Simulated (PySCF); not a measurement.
C₂H₈O₂PSi (charge +1): NMR shielding calculation

C₂H₈O₂PSi, charge +1, SMILES COC(=O)[SiH2][PH3+], computed with GIAO PBE0/pcSseg-1 NMR shielding, non-relativistic, gas phase (PySCF 2.14.0).

The geometry comes from this level: GFN2-xTB, NEB image 8 of 0 to 8. It belongs to a series of runs on one base structure; here: NEB image 8 of 0 to 8. Figures and captions count atoms from 1; the log counts them from 0 in places.

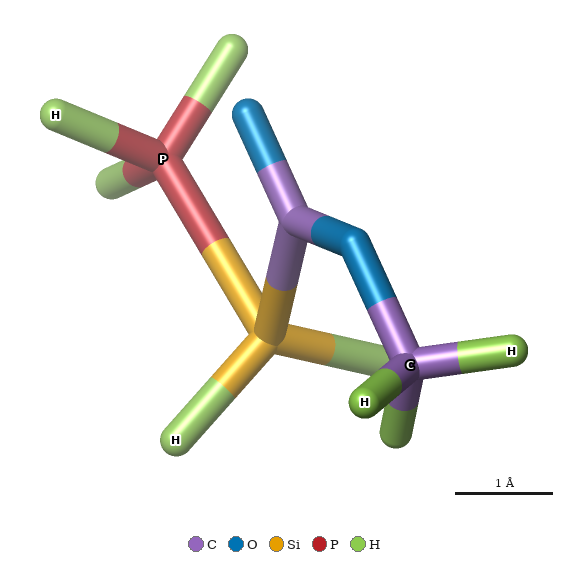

*The structure as given in the input (stick view, seen at a tilt).*

Bond lengths as drawn: C–H 1.09 Å, C–O 1.23 to 1.41 Å, C–Si 1.97 Å, H–P 1.37 to 1.39 Å, H–Si 1.46 Å and P–Si 2.30 Å.

Results in brief:

| quantity | value |
| --- | --- |
| outcome | converged |
| total energy | −861.473885 hartree |
| HOMO | −12.71 eV |
| LUMO | −5.90 eV |
| isotropic shielding, C | −1.2 to 120.8 ppm |
| isotropic shielding, O | −220.5 to 86.3 ppm |
| isotropic shielding, Si | 336.3 ppm |
| isotropic shielding, P | 508.9 ppm |
| isotropic shielding, H | 25.1 to 28.5 ppm |
| hardware | 1 CPU thread, shared host |
| wall time | 37 s |
| peak memory | 0.75 GiB |

The input:
```
{"job": {"kind": "nmr", "xc": "PBE0", "basis": "pcSseg-1", "pop": false}, "charge": 1, "multiplicity": 1}
C      2.568200    -0.132700     0.723000
O      1.765900     0.129500    -0.411500
C      0.477800     0.132400    -0.358200
O     -0.209900     0.362600    -1.346000
Si    -0.672600    -0.211400     1.203100
P     -2.334800     0.198600    -0.338300
H      3.212700     0.732300     0.889000
H      1.959300    -0.324600     1.612500
H      3.192600    -1.000200     0.502600
H     -0.701100     0.829900     2.228700
H     -0.742400    -1.608300     1.629400
H     -2.493200    -0.659900    -1.393300
H     -2.420800     1.438500    -0.913600
H     -3.602400     0.113000     0.230400
```

The first line tells a small driver script what to run in PySCF; the rest is the geometry in Å.

Run as:
```bash
OMP_NUM_THREADS=1 python <driver script> task.json out
```

What the program printed:
```
coarse grid: 12552 points
cycle   1  E = -861.2741884213  dE =  1.095e+00  |g| = 8.588e-01  |ddm| = 3.268e+00
cycle   2  E = -860.7871673628  dE =  4.870e-01  |g| = 1.785e+00  |ddm| = 1.936e+00
cycle   3  E = -861.4021145417  dE = -6.149e-01  |g| = 2.912e-01  |ddm| = 1.549e+00
cycle   4  E = -861.4165089985  dE = -1.439e-02  |g| = 1.163e-01  |ddm| = 2.540e-01
cycle   5  E = -861.4188084787  dE = -2.299e-03  |g| = 1.733e-02  |ddm| = 6.326e-02
cycle   6  E = -861.4188728137  dE = -6.433e-05  |g| = 4.775e-03  |ddm| = 2.209e-02
cycle   7  E = -861.4188774729  dE = -4.659e-06  |g| = 1.288e-03  |ddm| = 4.453e-03
final grid: 111664 points
cycle   8  E = -861.4738571018  dE = -8.847e-06  |g| = 1.246e-02  |ddm| = 2.015e-02
cycle   9  E = -861.4738071884  dE =  4.991e-05  |g| = 2.067e-02  |ddm| = 1.942e-02
cycle  10  E = -861.4738828414  dE = -7.565e-05  |g| = 3.168e-03  |ddm| = 1.378e-02
cycle  11  E = -861.4738846447  dE = -1.803e-06  |g| = 4.903e-04  |ddm| = 1.937e-03
cycle  12  E = -861.4738846868  dE = -4.208e-08  |g| = 1.315e-04  |ddm| = 3.908e-04
cycle  13  E = -861.4738846907  dE = -3.886e-09  |g| = 2.620e-05  |ddm| = 1.152e-04
cycle  14  E = -861.4738846908  dE = -1.401e-10  |g| = 9.027e-06  |ddm| = 3.299e-05
```

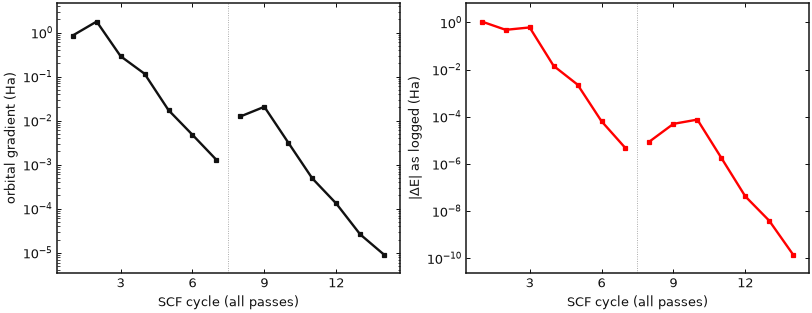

*Convergence of the self-consistent field: orbital gradient and size of the energy change against the SCF cycle. The dotted line marks the change from a coarse to the final integration grid.*

The first 7 cycles use a coarse grid, the final grid takes over at cycle 8, and the field converges after 14 cycles in all.

```
converged SCF energy = -861.4738846908

GIAO shielding tensors (ppm)
atom      isotropic    diamagn.    paramagn.     s11        s22        s33       span
  0 C      120.791     246.412    -125.621     87.055     95.494    179.826     92.771
  1 O       86.281     398.692    -312.411   -199.254    211.489    246.606    445.860
  2 C       -1.211     257.533    -258.744    -70.632      9.522     57.477    128.109
  3 O     -220.459     405.492    -625.952   -563.427   -200.314    102.364    665.791
  4 Si     336.320     880.453    -544.133    181.310    369.397    458.252    276.942
  5 P      508.903     967.049    -458.147    480.243    516.888    529.577     49.335
  6 H       26.660      27.044      -0.384     23.426     24.508     32.047      8.621
  7 H       28.493      30.268      -1.775     26.019     28.272     31.190      5.171
  8 H       26.665      27.161      -0.495     23.430     24.509     32.056      8.626
  9 H       25.099      27.807      -2.709     21.449     24.439     29.408      7.958
 10 H       25.097      27.887      -2.790     21.550     24.414     29.328      7.778
 11 H       26.326      28.614      -2.288     21.986     23.831     33.159     11.173
 12 H       26.338      28.560      -2.222     21.981     23.887     33.146     11.165
 13 H       27.449      26.115       1.333     22.844     23.384     36.119     13.276
```

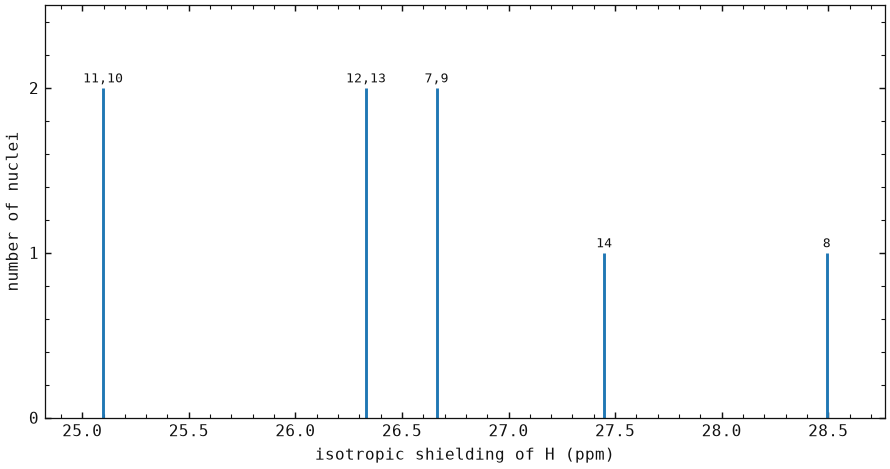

*Isotropic shieldings of the hydrogen nuclei in this fixed geometry, labelled by atom number; shielding grows to the right, so chemical shift grows to the left.*

The least shielded is H11 (25.1 ppm), the most shielded H8 (28.5 ppm).

Hardware: one thread of AMD EPYC. The machine was shared with other jobs.
